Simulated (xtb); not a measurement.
**C2H10AlP (Al(PMe2H)H3) at GFN2-xTB**

Aim: the vertical ionisation energy of C2H10AlP (Al(PMe2H)H3) at GFN2-xTB, from 2 runs. 

The calculation is run with xtb 6.7.1.

14 further runs of the same task are left out: 14 set aside as unsound or not needed.

### Step 1. The system as given

C2H10AlP has 14 atoms, charge 0, and is taken as a singlet. SMILES: `[H][Al]([H])([H])<-[PH](C)C`. Geometry: a GFN2-xTB relaxation, a rough one for these elements and not checked as a minimum.

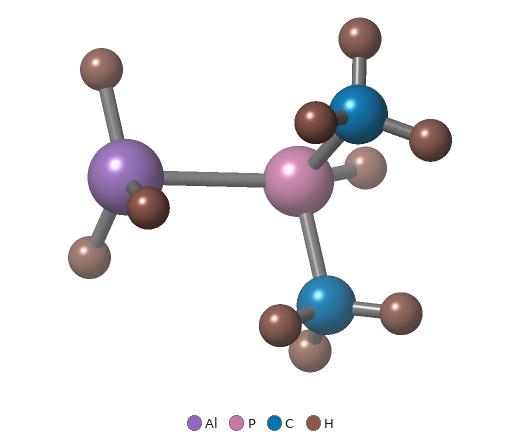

Viewed from a chosen angle; aluminium purple, phosphorus pink, carbon blue, hydrogen brown.

### Step 2. Energy and gradient at GFN2-xTB

The input, coord:

```
$coord angs
    -0.5581400     0.0025100    -2.1002700  Al
    -0.6754700    -0.0706100     0.3837000  P
     0.4581300    -1.4195600     0.8744500  C
     0.2901000     1.4252200     0.7949700  C
    -1.5238300    -0.0900000     1.4916600  H
    -0.0868900    -2.3618700     0.8831800  H
     0.8965900    -1.2392400     1.8544000  H
     1.2442700    -1.4820400     0.1220400  H
     1.0442700     1.5547400     0.0162600  H
    -0.3693400     2.2921800     0.7822900  H
     0.7719500     1.3411000     1.7683600  H
     1.0237600    -0.0177400    -2.0598500  H
    -1.2356200     1.3966200    -2.3305500  H
    -1.2797700    -1.3313000    -2.4806200  H
$end
```

The run is started by

```
$ xtb coord --gfn 2 --grad --uhf 0 --parallel 1 > out.txt 2> xtb.err
```

Standard output:

```text
* xtb version 6.7.1
[...]
          :  # basis functions                  38          :
[...]
          :  # electrons                        26          :
[...]
          :  Hamiltonian                  GFN2-xTB          :
[...]
          :  net charge                          0          :
          :  unpaired electrons                  0          :
[...]
   *** convergence criteria satisfied after 13 iterations ***
[...]
         ::                     SUMMARY                     ::
         :::::::::::::::::::::::::::::::::::::::::::::::::::::
         :: total energy             -12.978247718302 Eh    ::
         :: gradient norm              0.000889562396 Eh/a0 ::
         :: HOMO-LUMO gap              4.649997274155 eV    ::
         ::.................................................::
         :: SCC energy               -13.130432001651 Eh    ::
         :: -> isotropic ES            0.036546948949 Eh    ::
         :: -> anisotropic ES          0.008599851598 Eh    ::
         :: -> anisotropic XC          0.000237135181 Eh    ::
         :: -> dispersion             -0.009568129880 Eh    ::
         :: repulsion energy           0.152184283349 Eh    ::
         :: add. restraining           0.000000000000 Eh    ::
         :: total charge              -0.000000000000 e     ::
         :::::::::::::::::::::::::::::::::::::::::::::::::::::
[...]
        13        2.0000           -0.3843604             -10.4590 (HOMO)
        14                         -0.2134762              -5.8090 (LUMO)
[...]
     #   Z          covCN         q      C6AA      α(0)
     1  13 Al       3.487     0.366    93.412    19.695
     2  15 P        3.699    -0.031   161.601    22.836
     3   6 C        3.700    -0.114    22.845     6.835
     4   6 C        3.700    -0.114    22.852     6.836
     5   1 H        0.977     0.047     2.353     2.397
     6   1 H        0.926     0.074     2.047     2.237
     7   1 H        0.926     0.072     2.062     2.245
     8   1 H        0.927     0.081     1.965     2.192
     9   1 H        0.927     0.084     1.937     2.176
    10   1 H        0.926     0.075     2.029     2.228
    11   1 H        0.925     0.072     2.063     2.246
    12   1 H        0.872    -0.211    11.735     5.364
    13   1 H        0.877    -0.202    11.045     5.203
    14   1 H        0.878    -0.200    10.847     5.156
[...]
molecular dipole:
                 x           y           z       tot (Debye)
 q only:        0.425       0.001       1.695
   full:        0.535       0.012       1.778       4.720
molecular quadrupole (traceless):
[...]
          | TOTAL ENERGY              -12.978247718302 Eh   |
          | GRADIENT NORM               0.000889562396 Eh/α |
          | HOMO-LUMO GAP               4.649997274155 eV   |
           -------------------------------------------------
[...]
```

Standard error:

```text
normal termination of xtb
```

Wall time 0.034 s (1 thread of Intel Xeon 6975P-C (Granite Rapids), shared host).

### Step 3. The doublet cation, same level

coord is that of step 2.

The run is started by

```
$ xtb coord --grad --gfn 2 --chrg 1 -u 1 > coord.out
```

Standard output (excerpt; [...] marks lines left out):

```text
* xtb version 6.7.1
[...]
          :  # basis functions                  38          :
[...]
          :  # electrons                        25          :
[...]
          :  Hamiltonian                  GFN2-xTB          :
[...]
          :  net charge                          1          :
          :  unpaired electrons                  1          :
[...]
   *** convergence criteria satisfied after 20 iterations ***
[...]
         ::                     SUMMARY                     ::
         :::::::::::::::::::::::::::::::::::::::::::::::::::::
         :: total energy             -12.485670701018 Eh    ::
         :: gradient norm              0.033085116522 Eh/a0 ::
         :: HOMO-LUMO gap              5.217687912421 eV    ::
         ::.................................................::
         :: SCC energy               -12.637854984366 Eh    ::
         :: -> isotropic ES            0.112564356316 Eh    ::
         :: -> anisotropic ES         -0.006539000856 Eh    ::
         :: -> anisotropic XC          0.003510825574 Eh    ::
         :: -> dispersion             -0.007260275735 Eh    ::
         :: repulsion energy           0.152184283349 Eh    ::
         :: add. restraining           0.000000000000 Eh    ::
         :: total charge               1.000000000000 e     ::
         :::::::::::::::::::::::::::::::::::::::::::::::::::::
[...]
        13        1.3275           -0.5926430             -16.1266 (HOMO)
        14                         -0.4008965             -10.9089 (LUMO)
[...]
molecular dipole:
                 x           y           z       tot (Debye)
 q only:       -0.410      -0.023      -0.298
   full:       -0.408      -0.020      -0.337       1.346
molecular quadrupole (traceless):
[...]
          | TOTAL ENERGY              -12.485670701018 Eh   |
          | GRADIENT NORM               0.033085116522 Eh/α |
          | HOMO-LUMO GAP               5.217687912421 eV   |
           -------------------------------------------------
[...]
```

Standard error:

```text
normal termination of xtb
```

Wall time 0.034 s (1 thread of Intel Xeon 6975P-C (Granite Rapids), shared host).

### Step 4. Outcome

Level: GFN2-xTB.

| quantity | value |
| --- | --- |
| singlet C2H10AlP: total energy | -12.97825 Eh |
| singlet C2H10AlP: dipole moment | 4.72 D |
| singlet C2H10AlP: HOMO energy | -10.46 eV |
| singlet C2H10AlP: LUMO energy | -5.81 eV |
| singlet C2H10AlP: HOMO–LUMO gap | 4.65 eV |
| singlet C2H10AlP: dispersion energy | -25.12 kJ/mol |
| singlet C2H10AlP: largest force on an atom | 0.020 eV/Å |
| singlet C2H10AlP: mean polarisability (D4 model) | 87.6 bohr³ |
| doublet cation: total energy | -12.48567 Eh |
| doublet cation: HOMO energy (partly filled) | -16.13 eV |
| doublet cation: LUMO energy | -10.91 eV |
| doublet cation: dispersion energy | -19.06 kJ/mol |
| doublet cation: largest force on an atom | 1.324 eV/Å |
| doublet cation: mean polarisability (D4 model) | 78.6 bohr³ |
| vertical ionisation energy (to the doublet cation) | 13.404 eV |

The vertical ionisation energy comes to 13.40 eV (309 kcal/mol). No empirical shift is applied, and without it xTB methods put this difference several eV too high. Mulliken charges (singlet C2H10AlP) run from -0.21 on H12 to +0.37 on Al1.
